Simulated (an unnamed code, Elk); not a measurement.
## Bonding as seen by X-rays: HAuS2

Structure refinements treat a crystal as free atoms side by side. For a made-up structure of HAuS2 (cell and positions from a PBE relaxation) the runs below show what the calculated density changes in F(hkl).

Calculated with Elk 11.2.3 (patched build); DFT, PBE, all-electron APW+lo, Dirac cores, scalar-relativistic bands, static density, no spin.

The structure was built from a prototype and need not be the compound's stable phase.

**1. Set-up**

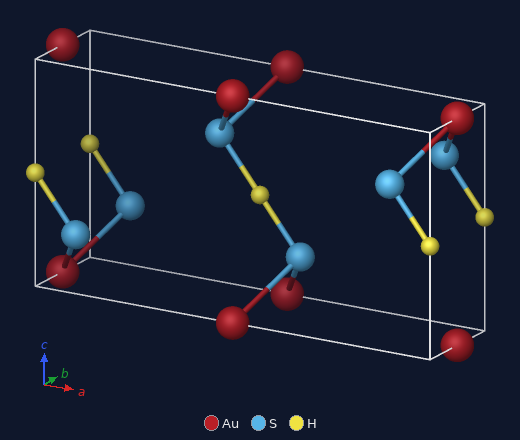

Start, viewed slightly off an axis; gold red, sulfur blue, hydrogen yellow. This picture shows the conventional cell, with its axes. Bonds to atoms that aren't drawn are left out. Some periodic images of atoms are drawn too.

Coordinates:

```cif
data_structure
_symmetry_space_group_name_H-M 'P 1'
_symmetry_Int_Tables_number 1
_cell_length_a 5.0717
_cell_length_b 5.0717
_cell_length_c 5.1988
_cell_angle_alpha 84.154
_cell_angle_beta 84.154
_cell_angle_gamma 40.912
_cell_volume 87.06
loop_
_atom_site_label
_atom_site_type_symbol
_atom_site_fract_x
_atom_site_fract_y
_atom_site_fract_z
_atom_site_occupancy
Au1 Au 0.50000 0.50000 0.00000 1
S2 S 0.89787 0.89787 0.26013 1
S3 S 0.10213 0.10213 0.73987 1
H4 H 0.00000 0.00000 0.50000 1
```

**2. Ground state and structure factors**

An all-electron density is needed, since X-rays see the cores too. Task 0 finds the density and task 195 Fourier-transforms it; tshift is off so that phases refer to the origin typed.

elk.in

```
tasks
  0
  195

xctype
  20

spinpol
  .false.

rgkmax
  7.0

gmaxvr
  14.0

lmaxo
  7

lmaxapw
  8

swidth
  0.002

tshift
  .false.

ramdisk
  .false.

hmaxvr
  5.5

maxscl
  120

epspot
  1e-06

sppath
  './'

avec
  8.92703672998 -3.34950752884 0.97127368774
  8.92703672998 3.34950752884 0.97127368774
  0.00538263290 0.00000000000 9.82437153699

atoms
  3
  'Au.in'
  1
  0.5000000000 0.5000000000 0.0000000000   0.000000 0.000000 0.000000
  'S.in'
  2
  0.8978712373 0.8978712373 0.2601291704   0.000000 0.000000 0.000000
  0.1021287627 0.1021287627 0.7398708296   0.000000 0.000000 0.000000
  'H.in'
  1
  0.0000000000 0.0000000000 0.5000000000   0.000000 0.000000 0.000000

ngridk
  7 7 5
```

The run is started by

```bash
> OMP_NUM_THREADS=4 elk
```

Numbers of over 12 decimals in the logs are rounded to 6 here.

Log:

```text
┌─────────────────────────┐
│ Elk code version 11.2.3 │
└─────────────────────────┘

All units are atomic (Hartree, Bohr, etc.)

┌─────────────────────────────────────────────────┐
│ Ground-state run starting from atomic densities │
└─────────────────────────────────────────────────┘

Lattice vectors :
   8.927036730      -3.349507529      0.9712736877
   8.927036730       3.349507529      0.9712736877
  0.5382632900E-02   0.000000000       9.824371537

Reciprocal lattice vectors :
  0.3519398466     -0.9379267330     -0.1928228172E-03
  0.3519398466      0.9379267330     -0.1928228172E-03
 -0.6958814849E-01  0.8526692753E-17  0.6395889906

Unit cell volume      :    587.4855168
Brillouin zone volume :   0.4222235380

Muffin-tin inner radius fraction :   0.1000000000E-01

Nuclei treated as point charges

Species : 1 (Au)
 parameters loaded from : Au.in
 name : gold
 nuclear charge    :   -79.00000000
 electronic charge :    79.00000000
 atomic mass :    359048.0562
 muffin-tin radius :    2.482362156
 number of radial points in muffin-tin :   1393
 inner part over the whole radius :   0.9919461649E-02
 number on inner part of muffin-tin    :    997
 approximate nuclear radius :   0.1033733540E-03
 number of mesh points to nuclear radius :    527
 atomic positions (lattice), magnetic fields (Cartesian) :
  1 :   0.50000000  0.50000000  0.00000000    0.00000000  0.00000000  0.00000000

Species : 2 (S)
 parameters loaded from : S.in
 name : sulphur
 nuclear charge    :   -16.00000000
 electronic charge :    16.00000000
 atomic mass :    58450.91931
 muffin-tin radius :    1.798619606
 number of radial points in muffin-tin :    793
 inner part over the whole radius :   0.9926294421E-02
 number on inner part of muffin-tin    :    551
 approximate nuclear radius :   0.6195814986E-04
 number of mesh points to nuclear radius :    254
 atomic positions (lattice), magnetic fields (Cartesian) :
  1 :  -0.10212876 -0.10212876  0.26012917    0.00000000  0.00000000  0.00000000
  2 :   0.10212876  0.10212876 -0.26012917    0.00000000  0.00000000  0.00000000

Species : 3 (H)
 parameters loaded from : H.in
 name : hydrogen
 nuclear charge    :   -1.000000000
 electronic charge :    1.000000000
 atomic mass :    1837.362221
 muffin-tin radius :    1.291033667
 number of radial points in muffin-tin :    393
 inner part over the whole radius :   0.9980193782E-02
 number on inner part of muffin-tin    :    258
 approximate nuclear radius :   0.2766748019E-04
 number of mesh points to nuclear radius :     78
 atomic positions (lattice), magnetic fields (Cartesian) :
  1 :   0.00000000  0.00000000  0.50000000    0.00000000  0.00000000  0.00000000

Total number of atoms per unit cell :    4
Total muffin-tin volume :    121.8337167
 ratio of muffin-tin to unit cell volume :   0.2073816515

Spin treatment :
 spin-unpolarised

Number of Bravais lattice symmetries :    4
Number of crystal symmetries         :    4
Crystal has inversion symmetry
Real symmetric eigensolver will be used

k-point grid :      7     7     5
k-point offset :    0.000000000       0.000000000       0.000000000
k-point set is reduced with full crystal symmetry group
Total number of k-points :       72

Muffin-tin radius times maximum |G+k| :    7.000000000
 using average radius
Maximum |G+k| for APW functions       :    3.798858560
Maximum (1/2)|G+k|²                   :    7.215663180
Maximum |G| for potential and density :    14.00000000
Constant for pseudocharge density :    9
 order of it for each species :   16  16  16
 order of it for pair densities of each species (exact exchange by exxq0 0: 17) :   16   9   4
Radial integration step length :    1

G-vector grid sizes :     45    45    45
Number of G-vectors :    27175

Maximum angular momentum used for
 APW functions            :    8
 outer part of muffin-tin :    7
 inner part of muffin-tin :    2

Total nuclear charge    :   -112.0000000
Total core charge       :    68.00000000
Total valence charge    :    44.00000000
[...]
from k-point 4 to k-point 50
Estimated direct band gap   :   0.6065851695E-01
 at k-point 51

Charges :
 core                        :    68.00000000
 valence                     :    44.00000000
 interstitial                :    7.924851379
 muffin-tins (core leakage)
  species : 1 (Au)
   atom 1                    :    76.65039723     (  0.5953195354E-03)
  species : 2 (S)
   atom 1                    :    13.35907172     (  0.1005651625E-02)
   atom 2                    :    13.35907172     (  0.1005651625E-02)
  species : 3 (H)
   atom 1                    :   0.7066079502     (   0.000000000    )
 total in muffin-tins        :    104.0751486
 total calculated charge     :    111.9984881
 total charge                :    112.0000000
 error                       :   0.1511931674E-02

RMS change in Kohn-Sham potential (target) :    34.81688208     (  0.1000000000E-05)
Absolute change in total energy (target)   :    3.348321786     (  0.1000000000E-03)

[... loops 3 to 19 left out ...]

┌──────────────────┐
│ Loop number : 20 │
└──────────────────┘

Energies :
 Fermi                       :     0.107669
 sum of occupied eigenvalues :     -12182.869284675
 electron kinetic            :      22690.239597935
 core electron kinetic       :      21779.472012931
 Coulomb                     :     -42120.074392723
 Coulomb potential           :     -34328.118511467
 nuclear-nuclear             :     -1209.5070154335
 electron-nuclear            :     -47507.700545149
 Hartree                     :      6597.1331678597
 Madelung                    :     -24956.015136989
 xc potential                :     -544.99037114354
 exchange                    :     -410.92157439389
 correlation                 :     -6.140090
 electron entropic           :    -0.18638036811924E-05
 total energy                :     -19846.896461183

Density of states at Fermi energy :   0.5178739409E-01
 (states/Hartree/unit cell)

Estimated indirect band gap :   0.2939342184E-01
 from k-point 9 to k-point 50
Estimated direct band gap   :   0.4587431211E-01
 at k-point 50

Charges :
 core                        :    68.00000000
 valence                     :    44.00000000
 interstitial                :    7.541096642
 muffin-tins (core leakage)
  species : 1 (Au)
[...]
species : 2 (S)
[...]
species : 3 (H)
   atom 1                    :   0.6606717811     (   0.000000000    )
 total in muffin-tins        :    104.4589034
 total calculated charge     :    111.9984892
 total charge                :    112.0000000
 error                       :   0.1510821255E-02

RMS change in Kohn-Sham potential (target) :   0.9820870108E-06 (  0.1000000000E-05)
Absolute change in total energy (target)   :   0.2468561433E-05 (  0.1000000000E-03)

Convergence targets achieved

┌──────────────────┐
│ Loop number : 21 │
└──────────────────┘

Energies :
 Fermi                       :     0.107669
 sum of occupied eigenvalues :     -12182.869284483
 electron kinetic            :      22690.239598233
 core electron kinetic       :      21779.472013018
 Coulomb                     :     -42120.074392781
 Coulomb potential           :     -34328.118511248
 nuclear-nuclear             :     -1209.5070154335
 electron-nuclear            :     -47507.700545476
 Hartree                     :      6597.1331681283
 Madelung                    :     -24956.015137157
 xc potential                :     -544.99037146755
 exchange                    :     -410.92157439736
 correlation                 :     -6.140090
 electron entropic           :    -0.18638040452830E-05
 total energy                :     -19846.896460947

Density of states at Fermi energy :   0.5178740556E-01
 (states/Hartree/unit cell)

Estimated indirect band gap :   0.2939342091E-01
 from k-point 9 to k-point 50
Estimated direct band gap   :   0.4587431125E-01
 at k-point 50

Charges :
 core                        :    68.00000000
 valence                     :    44.00000000
 interstitial                :    7.541096642
 muffin-tins (core leakage)
  species : 1 (Au)
   atom 1                    :    77.46079186     (  0.5397704217E-03)
  species : 2 (S)
   atom 1                    :    13.16871986     (  0.1003543343E-02)
   atom 2                    :    13.16871986     (  0.1003543343E-02)
  species : 3 (H)
   atom 1                    :   0.6606717806     (   0.000000000    )
 total in muffin-tins        :    104.4589034
 total calculated charge     :    111.9984892
 total charge                :    112.0000000
 error                       :   0.1510821318E-02

┌──────────────────────────────┐
│ Self-consistent loop stopped │
└──────────────────────────────┘

Warning : core states of species 1 leak from the muffin-tin :   0.5397704217E-03

Warning : core states of species 2 leak from the muffin-tin :   0.1003543343E-02

Wrote STATE.OUT
```

It took 54 s on 4 threads of Intel Xeon Platinum 8559C (Emerald Rapids), shared host; peak memory 0.2 GiB.

SFACRHO.OUT:

```text

h k l indices transformed by vhmat matrix:
   1.000000000       0.000000000       0.000000000    
   0.000000000       1.000000000       0.000000000    
   0.000000000       0.000000000       1.000000000    

      h      k      l  multipl.   |H|            Re(F)            Im(F)           |F|

      0      0      0      1   0.0000000       112.00000      0.48108771E-15   112.00000    
      0      0      1      2  0.64336350       72.592607      0.40966482E-16   72.592607    
     -1     -1      0      2  0.70387980       83.296470      0.17279830E-13   83.296470    
     -1     -1     -1      2  0.90050357       96.294315      0.19344152E-13   96.294315    
      0     -1      0      4   1.0017825      -50.107816     -0.61315769E-14   50.107816    
     -1     -1      1      2   1.0039024       45.744676      0.18191907E-13   45.744676    
      0     -1     -1      4   1.1697250      -56.610936     -0.81960399E-14   56.610936    
     -1      0      1      4   1.2110793      -84.367536     -0.50316552E-14   84.367536    
      0      0      2      2   1.2867270       45.452636      0.60186843E-14   45.452636    
      1      1      2      2   1.3979270       57.893304     -0.15334335E-13   57.893304    
     -2     -2      0      2   1.4077596       48.479981      0.33534449E-13   48.479981    
     -2     -1      0      4   1.4122542      -73.080755      0.91658840E-13   73.080755    
      2      2      1      2   1.4828319       77.209853     -0.34713346E-13   77.209853    
      1      2      1      4   1.5035602      -45.255366     -0.92781072E-13   45.255366    
     -1     -1      2      2   1.5323271       61.670392      0.15145142E-13   61.670392    
     -2     -1      1      4   1.5987693      -82.774634     -0.19760871E-13   82.774634    
      0      1      2      4   1.6002431      -81.116613      0.12163250E-13   81.116613    
      2      2     -1      2   1.6101606       53.293057     -0.30757669E-13   53.293057
```

Elk indexes on the primitive cell of elk.in and gives |H| = 4π sin θ/λ in inverse bohr. Below, one row stands for each form hkl of the conventional cell (m members, Friedel mates merged), F is for one primitive cell and the density is static (no thermal factor). Free-atom factors are Waasmaier and Kirfel's, and R is Σm||F|−|F'||/Σm|F|.

```csv
hkl,m,sin θ/λ (Å⁻¹),"abs F, DFT",neutral atoms,diff.
001,2,0.097,72.593,72.752,-0.160
200,2,0.106,83.296,83.490,-0.194
2 0 -1,2,0.135,96.294,96.359,-0.065
110,4,0.151,50.108,50.562,-0.454
201,2,0.151,45.745,46.185,-0.441
1 1 -1,4,0.176,56.611,56.927,-0.316
111,4,0.182,84.368,84.323,+0.045
002,2,0.194,45.453,45.910,-0.457
2 0 -2,2,0.210,57.893,58.136,-0.243
400,2,0.212,48.480,48.612,-0.132
310,4,0.212,73.081,73.285,-0.205
4 0 -1,2,0.223,77.210,77.513,-0.303
3 1 -1,4,0.226,45.255,45.508,-0.253
202,2,0.230,61.670,61.877,-0.207
311,4,0.240,82.775,82.871,-0.096
1 1 -2,4,0.241,81.117,81.223,-0.106
401,2,0.242,53.293,53.603,-0.310
112,4,0.250,76.991,77.173,-0.182
4 0 -2,2,0.271,76.100,76.457,-0.356
3 1 -2,4,0.275,56.482,56.710,-0.228
020,2,0.282,79.670,79.689,-0.018
003,2,0.290,63.184,63.360,-0.176
```

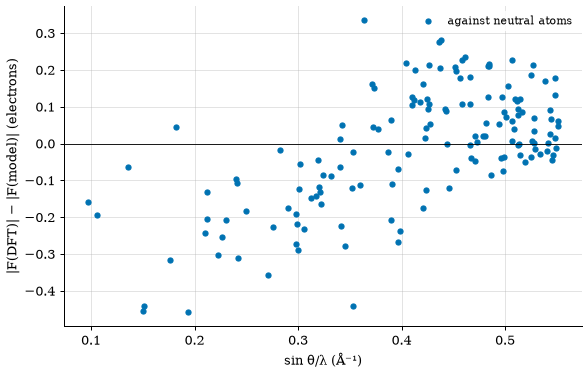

Difference between the calculated structure factors and the independent-atom ones.

**3. The highest occupied states alone**

An energy window below the Fermi level keeps the highest occupied states, to see at which angles they scatter; shallow core shells can lie inside it and anion s states outside. No new self-consistency is needed.

Changes to elk.in since step 2:

```diff
@@ -1,3 +1,2 @@
 tasks
-  0
   195
@@ -40,2 +39,5 @@
 
+wsfac
+  -0.443570 0.407670
+
 sppath
```

The run is started by

```bash
> OMP_NUM_THREADS=4 elk
```

Log:

```text
┌─────────────────────────────────┐
│ Elk code version 11.2.3 started │
└─────────────────────────────────┘

Info(readinput): the functional depends on the density's gradient
 muffin-tin radial points multiplied by    2.00000
 (not where nrmtscf is given)

┌────────────────────┐
│ Current task : 195 │
└────────────────────┘
Info(checkmt): changed muffin-tin radius of species 1 (Au) from   2.8000 to   2.4824
Info(checkmt): changed muffin-tin radius of species 2 (S) from   2.2000 to   1.7986
Info(checkmt): changed muffin-tin radius of species 3 (H) from   1.4000 to   1.2910

Info(sfacrho): density structure factors written to SFACRHO.OUT

 Energy window :  -0.4435700000      0.4076700000

┌──────────────────┐
│ Elk code stopped │
└──────────────────┘
```

Wall time 6.3 s (4 threads); peak memory 0.17 GiB.

States within 15 eV below the Fermi level hold 24.00 electrons; any levels below the window count with the cores. Their amplitudes can exceed the total, where window and core parts have opposite phase:

```csv
hkl,sin θ/λ (Å⁻¹),"abs F, window","abs F, all"
001,0.097,7.108,72.593
200,0.106,11.222,83.296
2 0 -1,0.135,12.431,96.294
110,0.151,0.555,50.108
201,0.151,0.437,45.745
1 1 -1,0.176,2.997,56.611
111,0.182,8.239,84.368
002,0.194,0.922,45.453
2 0 -2,0.210,2.896,57.893
400,0.212,1.714,48.480
```

(Part 1 of 2 ends here.)

[Logs are printed without paths, hosts, clocks, repeated set-up lines and the standing remarks that a program may print on its own settings, such as how far it seeks lower states.]

[Hosts, paths, dates, database ids (printed as entryN), source tags and the programs' standing remarks are cut or masked in the printed files.]
